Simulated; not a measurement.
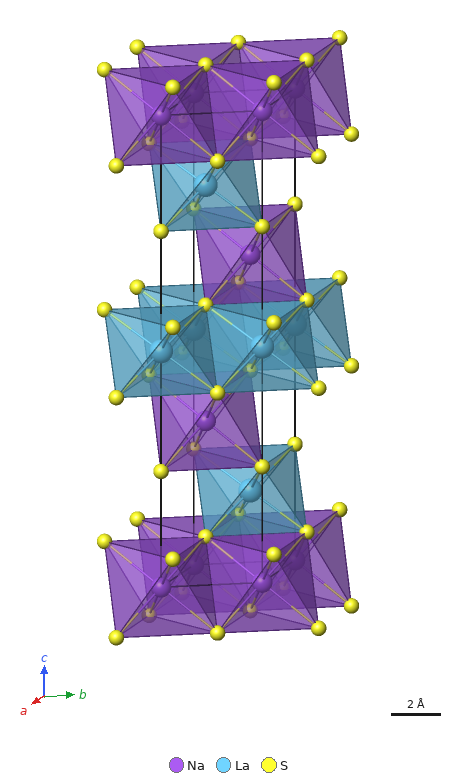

Fig. 1: The input geometry (polyhedral view of the cell 3 times as large as that of the calculation, set on its symmetry axes, seen slightly off an axis; polyhedra are completed across the faces of the cell).

## Run report: NaLaS2, single-point calculation

- system: NaLaS2 (4 atoms in the cell)
- method: DFT, pw91, plane waves, PAW

The structure was built on a prototype by a generator; it need not be a known phase. The geometry comes from this level: r2SCAN.

Input file:
```yaml
crystal:
  lattice:
    - [2.1123632128, 1.2195734695, 6.6155059818]
    - [-2.1123632128, 1.2195734695, 6.6155059818]
    - [0.0, -2.4391469391, 6.6155059818]
  atoms:
    - { symbol: Na, position: [1.0, 0.0, 0.0] }
    - { symbol: La, position: [0.5, 0.5, 0.5] }
    - { symbol: S, position: [0.245573066, 0.245573066, 0.245573066] }
    - { symbol: S, position: [0.754426934, 0.754426934, 0.754426934] }
kpoints:
  mp_grid: { grid: [6, 6, 6] }
hamiltonian:
  xc: pw91
scf:
  occupations: { method: fixed }
  n_extra_bands: 5
output:
  forces: true
  stress: true
  eigenvalues: true
```

Machine: 4 CPU threads, shared host.

Launched with:
```bash
dft run input.yaml --threads 4 --pin off --max-ram 3686MiB --backend cpu --events-out ev --progress --plain --runs-dir out
```

What the program printed:
```
Error: YAML parse error: error: line 14 column 7: hamiltonian.xc: unknown variant `pw91`, expected one of `lda`, `lda-pw`, `pw92`, `pbe`, `pbesol`, `rpbe`, `revpbe`, `blyp`, `pbe0`, `revpbe0`, `b3lyp`, `b3lyp5`, `hse06`, `wpbeh`, `hiss`, `lc_wpbe`, `cam_b3lyp`, `hf`, `r2scan`, `r2scanh`, `r2scan0`, `r2scan50`
  --> <input>:14:7
   |
12 |   mp_grid: { grid: [6, 6, 6] }
13 | hamiltonian:
14 |   xc: pw91
   |       ^ hamiltonian.xc: unknown variant `pw91`, expected one of `lda`, `lda-pw`, `pw92`, `pbe`, `pbesol`, `rpbe`, `revpbe`, `blyp`, `pbe0`, `revpbe0`, `b3lyp`, `b3lyp5`, `hse06`, `wpbeh`, `hiss`, `lc_wpbe`, `cam_b3lyp`, `hf`, `r2scan`, `r2scanh`, `r2scan0`, `r2scan50`
15 | scf:
16 |   occupations: { method: fixed }
   |
```

What the run reported:

- outcome: refused by the program
- space group (tolerance 0.01 Å): R-3m (166)

What went wrong:

Some settings of this run were drawn to be unusual or wrong. The program refused the input: “YAML parse error: error: line 14 column 7: hamiltonian.xc: unknown variant `pw91`, expected one of `lda`, `lda-pw`, `pw92`, `pbe`, `pbesol`, `rpbe`, `revpbe`, `blyp`, `pbe0`, `revpbe0`, `b3lyp`, `b3lyp5`, `hse06`, `wpbeh`, `hiss`, `lc_wpbe`, `cam_b3lyp`, `hf`, `r2scan`, `r2scanh`, `r2scan0`, `r2scan50` --> …”

Timing: the run behind this (4 atoms in its input) lasted 0.02 s of wall time on 4 threads (processor not recorded). The program was a development build.
